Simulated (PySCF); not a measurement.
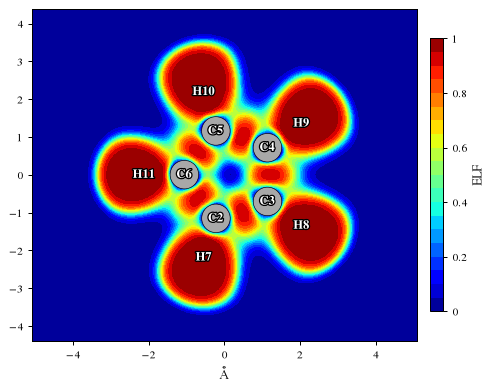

The picture shows: C7H8GeO2Os (SMILES [O+]#[C-]->[Os+]1234([GeH3])(<-[C-]#[O+])<-[cH]5[cH]->1[cH]->2[cH-]->3[cH]->45). ELF on the plane of atoms C3, C2 and C6. Grey discs cover the atomic cores.

Geometry: PBE0-D3(BJ)/def2-SVP; core potentials replace the inner electrons of Os.

These are results of PySCF 2.14.0, CAM-B3LYP/def2-SVPD, SCF density, gas phase, scalar-relativistic core potentials on the heavy atoms, not measurements.

```yaml
atoms:
  - { symbol: Os, position_ang: [0.1806, 0.3674, -0.3927] }
  - { symbol: C, position_ang: [-0.9894, 0.4949, 1.5681] }
  - { symbol: C, position_ang: [0.0365, 1.4974, 1.5879] }
  - { symbol: C, position_ang: [1.2955, 0.8413, 1.5460] }
  - { symbol: C, position_ang: [1.0583, -0.5732, 1.5006] }
  - { symbol: C, position_ang: [-0.3508, -0.7780, 1.5214] }
  - { symbol: H, position_ang: [-2.0626, 0.6701, 1.6101] }
  - { symbol: H, position_ang: [-0.1239, 2.5729, 1.6404] }
  - { symbol: H, position_ang: [2.2703, 1.3256, 1.5622] }
  - { symbol: H, position_ang: [1.8172, -1.3531, 1.4816] }
  - { symbol: H, position_ang: [-0.8551, -1.7434, 1.5071] }
  - { symbol: C, position_ang: [1.5837, 0.2540, -1.6311] }
  - { symbol: O, position_ang: [2.4760, 0.1815, -2.3542] }
  - { symbol: C, position_ang: [-0.7600, 1.5017, -1.5507] }
  - { symbol: O, position_ang: [-1.3557, 2.2189, -2.2253] }
  - { symbol: Ge, position_ang: [-0.8796, -1.5269, -1.6256] }
  - { symbol: H, position_ang: [-2.3604, -1.7039, -1.2009] }
  - { symbol: H, position_ang: [-0.1713, -2.8664, -1.2954] }
  - { symbol: H, position_ang: [-0.8719, -1.3877, -3.1651] }
```

> Read the bonding off the picture.

The section cuts through C and H sites. C–C (1.42 Å): the ELF peaks at about 0.95 between the atoms (localised, covalent bonding). C–H (1.09 Å): the ELF climbs to about 1 towards the hydrogen, as it does in any bond to H (an ordinary covalent bond to hydrogen).

The TDDFT CAM-B3LYP/def2-SVPD run behind this (19 atoms in its input) took 4.5 min of wall time on one thread of Arm Neoverse V1, with a peak memory of 2 GiB. The host was shared with other jobs, which can slow a run.
